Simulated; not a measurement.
**CdGeAs2: a trial structure relaxed**

Where does this trial cell of CdGeAs2 go when cell and atoms are let free?

Program: an electronic-structure code. Level of theory: DFT PBE, scalar-relativistic, plane waves, PAW. These are calculated values, not measurements.

## 1. The starting structure

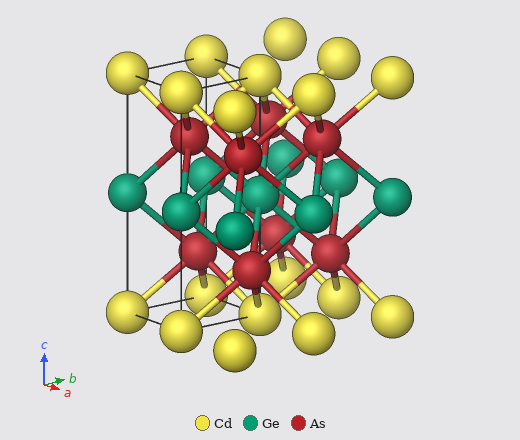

Start, viewed slightly off an axis; cadmium yellow, germanium teal, arsenic red. 2×2×1 cells are drawn. Atoms on the faces are drawn again on the opposite ones.

Coordinates:

```
CELL_PARAMETERS angstrom
3.64947 0.00000 0.00000
-1.82473 3.16053 0.00000
0.00000 0.00000 6.62687
ATOMIC_POSITIONS crystal
Cd 0.00000 0.00000 0.00000
Ge 0.00000 0.00000 0.50000
As 0.33333 0.66667 0.23500
As 0.66667 0.33333 0.76500
```

The cell is invented: species swapped into a database cell of LiVS2 (P-3m1, No. 164), with Ge on the Li sites, Cd on the V sites and As on the S sites. The dimensions are guesses.

## 2. A first look at the guess

The input, input.yaml:

```yaml
crystal:
  lattice:
    - [3.64946972, 0.0, 0.0]
    - [-1.82473486, 3.16053349, 0.0]
    - [0.0, 0.0, 6.62687057]
  atoms:
    - { symbol: Cd, position: [0.0, 0.0, 0.0] }
    - { symbol: Ge, position: [0.0, 0.0, 0.5] }
    - { symbol: As, position: [0.33333333, 0.66666667, 0.235] }
    - { symbol: As, position: [0.66666667, 0.33333333, 0.765] }
basis:
  ecutwfc: 420
kpoints:
  mp_grid: { grid: [6, 6, 4] }
hamiltonian:
  xc: pbe
scf:
  occupations: { method: gaussian, width: 0.1 }
  lower_state_search: "off"
output:
  forces: true
  stress: true
  eigenvalues: true
```

The run is started by

```console
dft run input.yaml --threads 1 --pin off --max-ram 2048MiB --backend cpu --events-out ev --progress --plain --runs-dir out
```

The log of the run (excerpt; [...] marks lines left out):

```text
Warning: RAYON_NUM_THREADS=1 ignored (pool sized by the plan → 1); use --threads N
[...]
Pseudopotentials: kind: paw
Pseudopotential: Cd, paw, valence charge 20, recommended cutoff 420 eV (normal), Cd.paw
Pseudopotential: Ge, paw, valence charge 14, recommended cutoff 420 eV (normal), Ge.paw
Pseudopotential: As, paw, valence charge 15, recommended cutoff 420 eV (normal), As.paw
Functional definition: PBE
[...]
Crystal: 4 atoms, lattice volume = 76.436 Å³
Basis set: ecut = 420 eV, 1487 PW (Γ), exchange–correlation on 50×50×90 points (8 copies of the dense FFT grid, shifted against one another)
Bands: 39, of which v1, the nominal top of the filled ones, is band 32 counted from 1 (31 counted from 0)
[...]
SCF converged after 7 iterations
Free energy (F): -22260.507709 eV
[...]
E sigma→0 (E₀):  -22260.501107 eV
Entropy (-TS):   -0.013204 eV (-3.301 meV/atom)
Fermi energy:    12.871848 eV
[...]
--- Forces (eV/Å), atoms counted from 1 ---
  atom   1  Cd     0.00000000    -0.00000000     0.00000000
  atom   2  Ge     0.00000000     0.00000000     0.00000000
  atom   3  As     0.00000000     0.00000000     1.88033983
  atom   4  As     0.00000000    -0.00000000    -1.88033983
[...]
--- Stress (GPa, compression-positive) ---
       13.531350       0.000000       0.000000
       -0.000000      13.531350       0.000000
        0.000000       0.000000      10.508567
  P = ⅓ Tr σ = 12.5238 GPa (125.238 kbar)
--- Band table (eV; the first three rows and the last of 24) ---
[...]
```

It took 6.4 s on 1 thread of Arm Neoverse N1, shared host; peak memory 0.44 GiB.

The probe gives pressure 12.5 GPa, largest force 1.88 eV/Å, gap on this mesh none (metal). A cheap, loose relaxation comes first.

## 3. A loose first relaxation

input.yaml, as its differences from that of step 2:

```diff
@@ -23 +23,6 @@
   eigenvalues: true
+relax:
+  adjacent_minimum: "off"
+  f_tol: 0.04
+  max_steps: 70
+  cell: { stress_tol: 0.4 }
```

The run is started by

```console
dft run input.yaml --threads 1 --pin off --max-ram 2048MiB --backend cpu --events-out ev --progress --plain --runs-dir out
```

The log of the run:

```text
Warning: RAYON_NUM_THREADS=1 ignored (pool sized by the plan → 1); use --threads N
Engine: dft, aarch64-unknown-linux-gnu
[... 5 set-up lines as earlier in the session ...]
  parameter kappa = 0.804
  parameter beta = 0.06672455060314922
  exchange = pbe_x(kappa = kappa, mu = beta*pi^2/3)
  correlation = pbe_c(beta = beta)
Crystal: 4 atoms, lattice volume = 76.436 Å³
Basis set: ecut = 420 eV, 1487 PW (Γ), exchange–correlation on 50×50×90 points (8 copies of the dense FFT grid, shifted against one another)
Bands: 39, of which v1, the nominal top of the filled ones, is band 32 counted from 1 (31 counted from 0)
Symmetry: 12 space group operations
Space group: P-3m1 (ITA 164), of the structure as read, at distance tolerance 4.2e-5 Å
k-points: 24 of 144
Non-local potential: Cd, projectors of the file, l = 0: 3, l = 1: 2, l = 2: 2, l = 3: 1
Non-local potential: Ge, projectors of the file, l = 0: 2, l = 1: 2, l = 2: 3, l = 3: 1
Non-local potential: As, projectors of the file, l = 0: 2, l = 1: 2, l = 2: 3, l = 3: 1
PAW form: soft (Blöchl's): semilocal exchange-correlation on the pseudo side does not see the compensation charge
PAW one-centre angular grid: Cd, 590 points (default); XC on 64 Gauss nodes
PAW one-centre angular grid: Ge, 590 points (default); XC on 64 Gauss nodes
PAW one-centre angular grid: As, 590 points (default); XC on 64 Gauss nodes
Initial density: superposition of atomic densities (neutral atoms: chi_scale 0, normalization atom), corrected by the library's trained network
Initial wavefunctions: pseudopotential atomic-orbital guess
Functional: x = pbe(κ = 0.804, μ = 0.2195149727645171), c = pbe(β = 0.06672455060314922)
SCF iter   1: F=—  HF=-22260.507957 eV  |F-HF|=—  |Δ(HF+E_count)|=         —  Δρ=2.51e-3  dr2=6.11e-3  ethr=1.77e-3  ⟨swp⟩=5.5  Hψ=3251  notcnv=0  defer=8
preconditioner: auto → Kerker (q_TF=auto, 2.649 Å⁻¹)  [metal: Δε(μ)=0.020 eV  Ē_g=16.216 eV  σ=0.100 eV  W_gap=0.11  n_scr=22 (ndim 8)  ℏωp=25.5 eV  f_vac=0.001  D(μ)=2.62/eV (n_scr^D=22)]
SCF iter   2: F=—  HF=-22260.507898 eV  |F-HF|=—  |Δ(HF+E_count)|=   5.84e-5  Δρ=1.42e-3  dr2=1.88e-3  ethr=9.54e-6  ⟨swp⟩=2.0  Hψ=1309  notcnv=0  defer=8
SCF iter   3: F=—  HF=-22260.507759 eV  |F-HF|=—  |Δ(HF+E_count)|=   1.40e-4  Δρ=2.71e-4  dr2=6.11e-5  ethr=2.94e-6  ⟨swp⟩=2.0  Hψ=1104  notcnv=0  defer=8
SCF iter   4: F=—  HF=-22260.507709 eV  |F-HF|=—  |Δ(HF+E_count)|=   4.95e-5  Δρ=1.01e-4  dr2=1.08e-5  ethr=9.54e-8  ⟨swp⟩=2.0  Hψ=1560  notcnv=0  defer=8
SCF iter   5: F=—  HF=-22260.507709 eV  |F-HF|=—  |Δ(HF+E_count)|=   6.87e-8  Δρ=4.57e-5  dr2=2.83e-6  ethr=1.69e-8  ⟨swp⟩=2.0  Hψ=1502  notcnv=0  defer=8
SCF iter   6: F=—  HF=-22260.507709 eV  |F-HF|=—  |Δ(HF+E_count)|=   1.04e-7  Δρ=1.55e-5  dr2=3.47e-7  ethr=4.42e-9  ⟨swp⟩=2.0  Hψ=1320  notcnv=0  defer=8
SCF iter   7: F=-22260.507709 eV  HF=-22260.507709 eV  |F-HF|=4.41e-8  |Δ(HF+E_count)|=  6.55e-10  Δρ=5.25e-6  dr2=2.80e-8  ethr=1.56e-10  ⟨swp⟩=7.9  Hψ=3716  notcnv=0
SCF 1 converged in 7 iterations: F = -22260.507709 eV  dr2 = 2.80e-8
relax step   1: F+E_penalty+E_count = -22260.50770907 eV  Δ(F+E_penalty+E_count) = +0.000e0 eV  max|allowed force component| = 1.880e0 eV/Å  Δτ_max = 0.0000 Å  P = +12.524 GPa  Ω = 76.436 Å³  (7 SCF iters, dr2 threshold 1.00e-7 eV, accepted)
Crystal: 4 atoms, lattice volume = 85.801 Å³
Basis set: ecut = 420 eV, 1643 PW (Γ), exchange–correlation on 50×50×90 points (8 copies of the dense FFT grid, shifted against one another)
Initial density: handed on by an earlier stage of this run
Initial wavefunctions: those handed on with the density
iter 1 solved again at ethr=9.60e-5 eV; its pass at ethr=3.10e-3 eV (dr2=6.15e-2 eV) is discarded
SCF iter   1: F=—  HF=-22261.223594 eV  |F-HF|=—  |Δ(HF+E_count)|=         —  Δρ=9.35e-3  dr2=6.21e-2  ethr=9.60e-5  ⟨swp⟩=1.4  Hψ=5313  notcnv=0
preconditioner: auto → LDOS  [metal: Δε(μ)=0.053 eV  Ē_g=10.650 eV  σ=0.100 eV  W_gap=0.28  n_scr=22 (ndim 8)  ℏωp=20.4 eV  f_vac=0.015  D(μ)=1.65/eV (n_scr^D=4)  β→1.0]
SCF iter   2: F=—  HF=-22261.220646 eV  |F-HF|=—  |Δ(HF+E_count)|=   2.95e-3  Δρ=6.27e-3  dr2=3.50e-2  ethr=9.60e-5  ⟨swp⟩=2.2  Hψ=1877  notcnv=0
preconditioner: auto → Kerker (q_TF=auto, 2.598 Å⁻¹)  [metal: Δε(μ)=0.061 eV  Ē_g=10.532 eV  σ=0.100 eV  W_gap=0.32  n_scr=22 (ndim 8)  ℏωp=20.4 eV  f_vac=0.007  D(μ)=1.85/eV (n_scr^D=10)  β→0.5]
SCF iter   3: F=—  HF=-22261.209944 eV  |F-HF|=—  |Δ(HF+E_count)|=   1.07e-2  Δρ=1.42e-3  dr2=2.90e-3  ethr=5.46e-5  ⟨swp⟩=2.0  Hψ=1893  notcnv=0  defer=10
SCF iter   4: F=—  HF=-22261.210129 eV  |F-HF|=—  |Δ(HF+E_count)|=   1.84e-4  Δρ=4.09e-4  dr2=4.92e-4  ethr=4.52e-6  ⟨swp⟩=1.8  Hψ=985  notcnv=0  defer=10
SCF iter   5: F=—  HF=-22261.210095 eV  |F-HF|=—  |Δ(HF+E_count)|=   3.35e-5  Δρ=1.48e-4  dr2=3.88e-5  ethr=7.69e-7  ⟨swp⟩=2.0  Hψ=1572  notcnv=0  defer=10
SCF iter   6: F=—  HF=-22261.210066 eV  |F-HF|=—  |Δ(HF+E_count)|=   2.89e-5  Δρ=8.97e-5  dr2=1.22e-5  ethr=6.07e-8  ⟨swp⟩=2.0  Hψ=1576  notcnv=0  defer=10
SCF iter   7: F=—  HF=-22261.210067 eV  |F-HF|=—  |Δ(HF+E_count)|=   1.94e-7  Δρ=2.39e-5  dr2=1.01e-6  ethr=1.90e-8  ⟨swp⟩=2.0  Hψ=1064  notcnv=0  defer=10
SCF iter   8: F=-22261.210067 eV  HF=-22261.210067 eV  |F-HF|=2.50e-7  |Δ(HF+E_count)|=   1.93e-7  Δρ=1.29e-5  dr2=1.55e-7  ethr=6.25e-10  ⟨swp⟩=7.7  Hψ=4207  notcnv=0
SCF 2 converged in 8 iterations: F = -22261.210067 eV  dr2 = 1.55e-7
relax step   2: F+E_penalty+E_count = -22261.21006653 eV  Δ(F+E_penalty+E_count) = -7.024e-1 eV  max|allowed force component| = 3.199e-1 eV/Å  Δτ_max = 0.1779 Å  P = +0.346 GPa  Ω = 85.801 Å³  energy of the carried Pulay correction = -2.349e-3 eV  (8 SCF iters, dr2 threshold 4.00e-7 eV, accepted)
Crystal: 4 atoms, lattice volume = 85.611 Å³
Basis set: ecut = 420 eV, 1667 PW (Γ), exchange–correlation on 50×50×90 points (8 copies of the dense FFT grid, shifted against one another)
iter 1 solved again at ethr=9.40e-6 eV; its pass at ethr=3.10e-3 eV (dr2=6.02e-3 eV) is discarded
SCF iter   1: F=—  HF=-22261.238055 eV  |F-HF|=—  |Δ(HF+E_count)|=         —  Δρ=2.91e-3  dr2=6.09e-3  ethr=9.40e-6  ⟨swp⟩=2.0  Hψ=5038  notcnv=0
preconditioner: auto → Kerker (q_TF=auto, 2.599 Å⁻¹)  [metal: Δε(μ)=0.047 eV  Ē_g=10.605 eV  σ=0.100 eV  W_gap=0.25  n_scr=22 (ndim 8)  ℏωp=20.5 eV  f_vac=0.004  D(μ)=1.57/eV (n_scr^D=2)]
SCF iter   2: F=—  HF=-22261.236970 eV  |F-HF|=—  |Δ(HF+E_count)|=   1.08e-3  Δρ=1.67e-3  dr2=1.99e-3  ethr=9.40e-6  ⟨swp⟩=1.0  Hψ=936  notcnv=0
SCF iter   3: F=—  HF=-22261.236701 eV  |F-HF|=—  |Δ(HF+E_count)|=   2.69e-4  Δρ=2.54e-4  dr2=4.24e-5  ethr=3.10e-6  ⟨swp⟩=2.0  Hψ=1509  notcnv=0
SCF iter   4: F=—  HF=-22261.236728 eV  |F-HF|=—  |Δ(HF+E_count)|=   2.66e-5  Δρ=8.32e-5  dr2=6.41e-6  ethr=6.63e-8  ⟨swp⟩=2.0  Hψ=1614  notcnv=0
SCF iter   5: F=—  HF=-22261.236730 eV  |F-HF|=—  |Δ(HF+E_count)|=   1.77e-6  Δρ=3.01e-5  dr2=1.08e-6  ethr=1.00e-8  ⟨swp⟩=2.0  Hψ=1605  notcnv=0
SCF iter   6: F=-22261.236729 eV  HF=-22261.236729 eV  |F-HF|=9.28e-8  |Δ(HF+E_count)|=   5.69e-7  Δρ=1.55e-5  dr2=2.75e-7  ethr=6.25e-10  ⟨swp⟩=6.7  Hψ=4305  notcnv=0
SCF 3 converged in 6 iterations: F = -22261.236729 eV  dr2 = 2.75e-7
relax step   3: F+E_penalty+E_count = -22261.23672917 eV  Δ(F+E_penalty+E_count) = -2.666e-2 eV  max|allowed force component| = 8.363e-3 eV/Å  Δτ_max = 0.0573 Å  P = +0.393 GPa  Ω = 85.611 Å³  energy of the carried Pulay correction = -2.304e-3 eV  (6 SCF iters, dr2 threshold 4.00e-7 eV, accepted)
Crystal: 4 atoms, lattice volume = 86.047 Å³
Basis set: ecut = 420 eV, 1691 PW (Γ), exchange–correlation on 50×50×90 points (8 copies of the dense FFT grid, shifted against one another)
iter 1 solved again at ethr=9.68e-8 eV; its pass at ethr=3.10e-3 eV (dr2=6.20e-5 eV) is discarded
SCF iter   1: F=—  HF=-22261.237339 eV  |F-HF|=—  |Δ(HF+E_count)|=         —  Δρ=2.41e-4  dr2=4.31e-5  ethr=9.68e-8  ⟨swp⟩=3.0  Hψ=4926  notcnv=0
preconditioner: auto → Kerker (q_TF=auto, 2.597 Å⁻¹)  [metal: Δε(μ)=0.046 eV  Ē_g=10.561 eV  σ=0.100 eV  W_gap=0.25  n_scr=22 (ndim 8)  ℏωp=20.4 eV  f_vac=0.003  D(μ)=1.69/eV (n_scr^D=4)]
SCF iter   2: F=—  HF=-22261.237337 eV  |F-HF|=—  |Δ(HF+E_count)|=   1.90e-6  Δρ=1.52e-4  dr2=1.98e-5  ethr=6.73e-8  ⟨swp⟩=1.0  Hψ=936  notcnv=0
SCF iter   3: F=—  HF=-22261.237337 eV  |F-HF|=—  |Δ(HF+E_count)|=   2.20e-7  Δρ=3.47e-5  dr2=2.09e-6  ethr=3.09e-8  ⟨swp⟩=2.0  Hψ=1606  notcnv=0
SCF iter   4: F=—  HF=-22261.237337 eV  |F-HF|=—  |Δ(HF+E_count)|=   7.82e-8  Δρ=1.86e-5  dr2=6.90e-7  ethr=3.26e-9  ⟨swp⟩=2.0  Hψ=1605  notcnv=0
SCF iter   5: F=-22261.237337 eV  HF=-22261.237337 eV  |F-HF|=1.69e-8  |Δ(HF+E_count)|=   2.93e-8  Δρ=6.80e-6  dr2=8.39e-8  ethr=6.25e-10  ⟨swp⟩=4.4  Hψ=3423  notcnv=0
SCF 4 converged in 5 iterations: F = -22261.237337 eV  dr2 = 8.39e-8
relax step   4: F+E_penalty+E_count = -22261.23733681 eV  Δ(F+E_penalty+E_count) = -6.076e-4 eV  max|allowed force component| = 1.178e-2 eV/Å  Δτ_max = 0.0017 Å  P = +0.030 GPa  Ω = 86.047 Å³  energy of the carried Pulay correction = -2.407e-3 eV  (5 SCF iters, dr2 threshold 4.00e-7 eV, accepted)
Basis set: ecut = 420 eV, 1691 PW (Γ), exchange–correlation on 54×54×96 points (8 copies of the dense FFT grid, shifted against one another)
Initial wavefunctions: pseudopotential atomic-orbital guess (no wavefunctions were taken with the density)
iter 1 solved again at ethr=9.18e-8 eV; its pass at ethr=3.10e-3 eV (dr2=5.87e-5 eV) is discarded
SCF iter   1: F=—  HF=-22261.227532 eV  |F-HF|=—  |Δ(HF+E_count)|=         —  Δρ=1.38e-3  dr2=4.21e-5  ethr=9.18e-8  ⟨swp⟩=3.0  Hψ=5384  notcnv=0
preconditioner: auto → Kerker (q_TF=auto, 2.597 Å⁻¹)  [metal: Δε(μ)=0.046 eV  Ē_g=10.562 eV  σ=0.100 eV  W_gap=0.25  n_scr=22 (ndim 8)  ℏωp=20.4 eV  f_vac=0.003  D(μ)=1.70/eV (n_scr^D=4)]
SCF iter   2: F=—  HF=-22261.236748 eV  |F-HF|=—  |Δ(HF+E_count)|=   9.22e-3  Δρ=7.02e-4  dr2=1.02e-5  ethr=6.58e-8  ⟨swp⟩=2.0  Hψ=1238  notcnv=0
SCF iter   3: F=—  HF=-22261.239839 eV  |F-HF|=—  |Δ(HF+E_count)|=   3.09e-3  Δρ=5.75e-5  dr2=2.04e-7  ethr=1.60e-8  ⟨swp⟩=2.0  Hψ=1205  notcnv=0
SCF iter   4: F=—  HF=-22261.239883 eV  |F-HF|=—  |Δ(HF+E_count)|=   4.35e-5  Δρ=5.95e-6  dr2=4.33e-8  ethr=3.18e-10  ⟨swp⟩=2.0  Hψ=1605  notcnv=0
SCF iter   5: F=—  HF=-22261.239883 eV  |F-HF|=—  |Δ(HF+E_count)|=   1.98e-8  Δρ=3.32e-6  dr2=1.96e-8  ethr=6.77e-11  ⟨swp⟩=2.1  Hψ=1570  notcnv=0
SCF iter   6: F=—  HF=-22261.239883 eV  |F-HF|=—  |Δ(HF+E_count)|=   3.61e-9  Δρ=1.47e-6  dr2=3.63e-9  ethr=3.07e-11  ⟨swp⟩=2.0  Hψ=1184  notcnv=0
SCF iter   7: F=-22261.239883 eV  HF=-22261.239883 eV  |F-HF|=1.64e-10  |Δ(HF+E_count)|=   2.22e-9  Δρ=5.58e-7  dr2=2.20e-10  ethr=4.00e-12  ⟨swp⟩=4.0  Hψ=2779  notcnv=0
SCF 5 converged in 7 iterations: F = -22261.239883 eV  dr2 = 2.20e-10
relax step   5: F+E_penalty+E_count = -22261.23988293 eV  Δ(F+E_penalty+E_count) = -2.546e-3 eV  max|allowed force component| = 1.207e-2 eV/Å  Δτ_max = 0.0000 Å  P = +0.045 GPa  Ω = 86.047 Å³  stress off target by 8.32e-2 GPa  SCF on the basis re-selected at this cell (its energy is not comparable with the rows above)  (7 SCF iters)
basis re-selected at this cell: Δ(F+E_penalty+E_count) = -2.546e-3 eV, ΔP = +0.015 GPa vs the last step (what re-selecting the basis moved, of the pressure what is left beyond the Pulay correction that the steps carried, after the strain that the cell walked since its last selection, with what the two solves' SCF thresholds leave and, on support functions, any second-order correction that the steps lacked; it is no measure of the basis error at this ecutwfc). The dense FFT grid was sized anew with the basis: this SCF ran on 27×27×48 points, the steps before it on 25×25×45, so part of this shift can come from that change (see relax.cell in the input reference). This SCF's stress stands 8.32e-2 GPa from its target on what of the cell is left free (relax.cell.stress_tol is 4.00e-1 GPa) and its largest allowed force component is 1.21e-2 eV/Å (relax.f_tol is 4.00e-2 eV/Å): within both
SCF converged after 7 iterations
Free energy (F): -22261.239883 eV
Harris-Foulkes:  -22261.239883 eV  (|F-HF|=1.64e-10)
Internal energy: -22261.231412 eV  (E = F + TS)
E sigma→0 (E₀):  -22261.235648 eV
Entropy (-TS):   -0.008471 eV (-2.118 meV/atom)
Fermi energy:    10.894237 eV
--- Per-component energies (eV) ---
  E_band       = -1015.993666
  E_kinetic    = 819.774817
  E_local      = -8698.521973  (includes V_loc(G=0)·N_el)
  E_nonlocal   = -892.196829
  E_hartree    = 4291.088334
  E_xc         = -410.267008
  E_vxc        = -444.054437  (∫ρ·V_xc dr)
  E_paw        = -9770.169686  (= ΣΔE_a)
  E_vpaw       = -383.171434  (= ΣTr[D̂ρ^β])
  E_aug_tail   = 0.000285  (compensation charges beyond the density's cutoff)
  E_ewald      = -7600.939353
  E_smearing   = -0.008471  (= −TS)
  E_closure    = 0.000000  (closes the sum)
  Σ components = -22261.239883   (vs F -22261.239883, Δ=0.00e0)
--- Forces (eV/Å), atoms counted from 1 ---
  atom   1  Cd    -0.00000000     0.00000000     0.00000000
  atom   2  Ge     0.00000000     0.00000000     0.00000000
  atom   3  As    -0.00000000    -0.00000000     0.01207461
  atom   4  As     0.00000000     0.00000000    -0.01207461
  max |Σ_I F_I| component: 2.37e-30 eV/Å
--- Stress (GPa, compression-positive) ---
        0.083205      -0.000000       0.000000
       -0.000000       0.083205       0.000000
        0.000000       0.000000      -0.031801
  P = ⅓ Tr σ = 0.0449 GPa (0.449 kbar)
--- Band table (eV; the first three rows and the last of 24) ---
  k-point 0: bands = ["-91.6862", "-52.7463", "-52.7463", "-52.7434", "-24.6370", "-24.6370", "-24.6370", "-24.6370", "-24.6247", "-24.6247", "-24.6235", "-24.6235", "-24.6171", "-24.6165", "-13.7254", "-13.7234", "-13.7234", "-13.7025", "-13.7025", "-2.2782", "-0.2164", "2.1998", "2.2725", "2.2725", "2.4341", "2.4341", "3.3160", "9.5102", "9.8270", "10.5580", "10.5580", "11.4278", "11.4278", "13.3259", "14.4863", "14.4863", "15.4856", "18.0332", "18.2757"]
  k-point 1: bands = ["-91.6862", "-52.7463", "-52.7463", "-52.7434", "-24.6370", "-24.6370", "-24.6369", "-24.6369", "-24.6246", "-24.6246", "-24.6236", "-24.6236", "-24.6171", "-24.6166", "-13.7254", "-13.7234", "-13.7234", "-13.7025", "-13.7025", "-2.1840", "-0.5064", "2.2325", "2.2723", "2.2723", "2.4336", "2.4336", "3.8727", "7.8417", "10.6514", "10.6514", "11.2213", "11.3262", "11.3262", "13.1614", "14.4772", "14.4772", "15.9220", "17.2404", "17.5400"]
  k-point 2: bands = ["-91.6862", "-52.7463", "-52.7463", "-52.7434", "-24.6370", "-24.6370", "-24.6369", "-24.6369", "-24.6244", "-24.6244", "-24.6237", "-24.6237", "-24.6169", "-24.6167", "-13.7253", "-13.7234", "-13.7234", "-13.7025", "-13.7025", "-2.0636", "-0.7889", "2.2488", "2.2720", "2.2720", "2.4332", "2.4332", "4.6648", "6.6839", "10.7891", "10.7891", "11.1801", "11.1801", "11.8888", "12.9946", "14.4701", "14.4701", "16.3956", "16.7761", "17.1901"]
  k-point 23: bands = ["-91.6861", "-52.7474", "-52.7474", "-52.7432", "-24.6358", "-24.6356", "-24.6353", "-24.6353", "-24.6254", "-24.6248", "-24.6248", "-24.6241", "-24.6153", "-24.6153", "-13.7289", "-13.7289", "-13.7194", "-13.6982", "-13.6982", "0.3422", "0.3422", "2.3663", "2.3988", "2.3988", "2.4240", "2.6411", "2.6411", "6.1009", "6.5642", "6.5642", "10.4853", "10.4853", "10.9346", "11.8813", "12.9688", "12.9688", "17.7255", "18.0837", "19.0646"]
--- Relaxed structure (4 steps of the walk, 4 accepted, 1 SCFs on fresh bases) ---
  F+E_penalty+E_count = -22261.23988293 eV   max|allowed force component| = 1.207e-2 eV/Å   (the final SCF, on the basis selected at the relaxed cell)
  cell:  # Å, volume = 86.0466 Å³
    - [3.7915763357444536, 1.1041110969019814e-34, -4.416444387607926e-34]
    - [-1.8957881678722268, 3.283601427142613, 9.57567991574599e-18]
    - [-3.0073415699947763e-34, 2.0077873448782722e-17, 6.911363235083723]
  atoms:
    - { symbol: Cd, position: [-9.689287076914992e-35, 7.17277651588039e-35, -7.853134255390205e-19] }
    - { symbol: Ge, position: [-1.925929944387236e-34, 0.0, 0.5] }
    - { symbol: As, position: [0.33333333333333326, 0.6666666666666665, 0.27075034050012003] }
    - { symbol: As, position: [0.6666666666666665, 0.33333333333333326, 0.7292496594998801] }
```

Wall time 38 s (1 thread of Arm Neoverse N1, shared host); peak memory 0.47 GiB.

Relaxation path:

```csv
step,E - E(step 1) (eV/cell),largest force component (eV/Å),pressure (GPa),volume (Å³)
1,0.0000,1.8803,12.52,76.44
2,-0.7024,0.3199,0.35,85.80
3,-0.7290,0.0084,0.39,85.61
4,-0.7296,0.0118,0.03,86.05
5,-0.7322,0.0121,0.04,86.05
```

Step 1 is the start. Step 5 repeats the geometry before it on a plane-wave basis chosen anew for that cell, so its energy need not be comparable with the rows above.

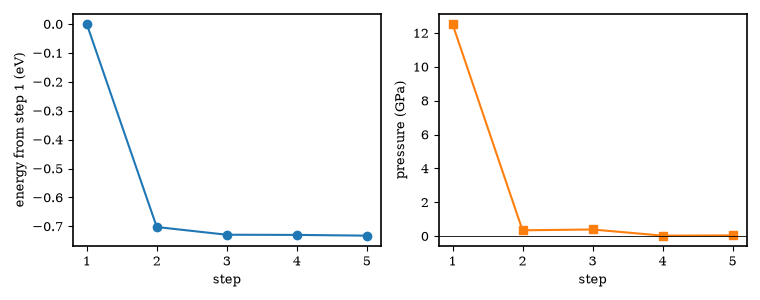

Energy and pressure along the relaxation.

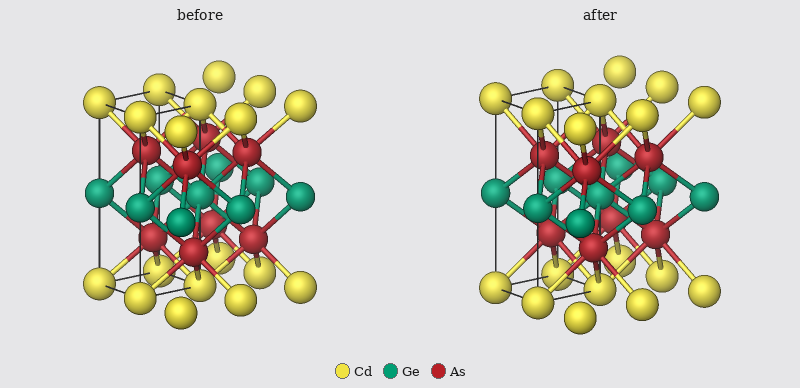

The structure before (left) and after (right) the relaxation, drawn at the same scale.

|  | before | after | change |
| --- | --- | --- | --- |
| a (Å) | 3.649 | 3.792 | +3.9 % |
| b (Å) | 3.649 | 3.792 | +3.9 % |
| c (Å) | 6.627 | 6.911 | +4.3 % |
| volume (Å³/atom) | 19.11 | 21.51 | +12.6 % |
| shortest distance (Å) | 2.620 | 2.702 | +3.1 % |
| space group (0.01 Å) | P-3m1 | P-3m1 | same |

The run keeps the 12 symmetry operations of the start, so it could not have lowered the symmetry.

[end of part 1 of 2]
